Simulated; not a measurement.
## Electronic structure of CBr₃F in real space

Input

```
crystal:
  periodic: [false, false, false]
  atoms:
    - {symbol: F, position_ang: [1.207088, -0.793218, 0.071159]}
    - {symbol: C, position_ang: [0.093649, -0.069168, -0.002688]}
    - {symbol: Br, position_ang: [-0.962864, -0.411704, 1.578692]}
    - {symbol: Br, position_ang: [-0.872938, -0.596932, -1.590590]}
    - {symbol: Br, position_ang: [0.584964, 1.797321, -0.098072]}
basis:
  gaussian: {orbitals: def2-TZVPP}
hamiltonian: {xc: pbe0, dispersion: d4}
output: {orbitals: {seedname: orbitals}}
```

Run with:

```sh
dft run in.yaml --threads 4 --pin off --events-out ev --progress --plain --max-ram 10444MiB
```

Geometry: PBE0-D4/def2-TZVP.

Level of theory: RKS PBE0-D4/def2-TZVPP.

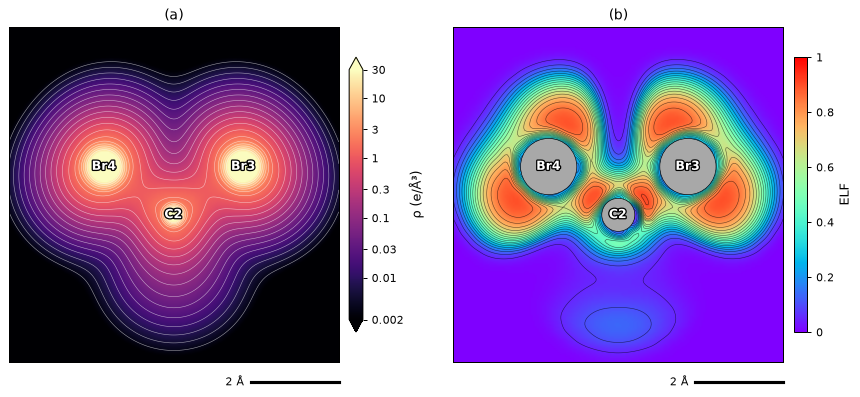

Figure 1. (a) total electron density; (b) electron localisation function on the plane of atoms Br3, C2 and Br4. Grey discs cover the atomic cores in the ELF map.

Q: What do the fields say about this system?

A:
- Atoms in the plane: C and Br.
- C–Br (1.93 Å): ρ at the midpoint is about 1.1 e/Å³; the ELF peaks at about 0.90 between the atoms (a shared electron pair).
- The ELF also peaks beside Br4 and Br3, away from the bonds: lone-pair regions.

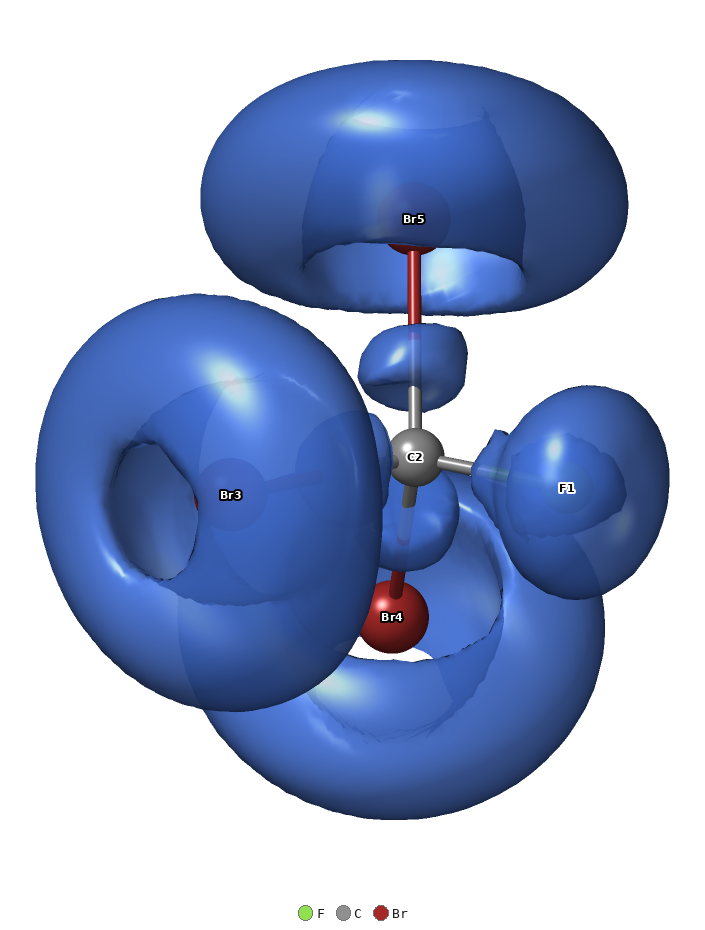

Figure 2. Isosurface of the ELF at 0.75 (blue), seen at an oblique angle. Only the valence region is drawn (cores and ρ < 0.01 e/Å³ removed).

Q: Where are the electrons localised?

A: The ELF exceeds this value in three regions between bonded Br–C atoms (shared pairs), one region on F in which the atom's valence shell and bonds are merged and three rings or bowls of non-bonding electrons around Br. Along the contacts the grid gives the following. C–F (1.33 Å): the ELF peaks at about 0.85 between the atoms; a shared but strongly polarised pair.

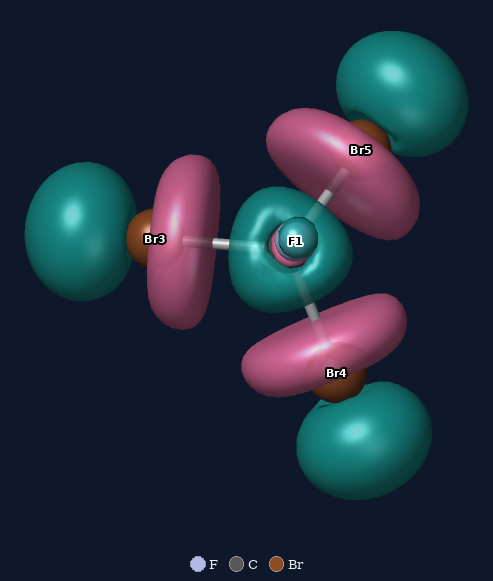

Figure 3. One frontier orbital at ±0.1 Å⁻³ᐟ² (teal and pink are the two phases), seen across its widest extent.

Q: Which orbital is it: HOMO or LUMO?

A: The LUMO, at −2.20 eV. It lies mainly on Br4 (about 25 %), Br3 (about 25 %), Br5 (about 25 %) and C2 (about 25 %).

A run of the PBE0-D4/def2-TZVPP single point behind this (5 atoms in its input) took 3.7 s of wall time on 4 threads of Arm Neoverse V2. The host was shared, so the time is rough. The program was a development build.
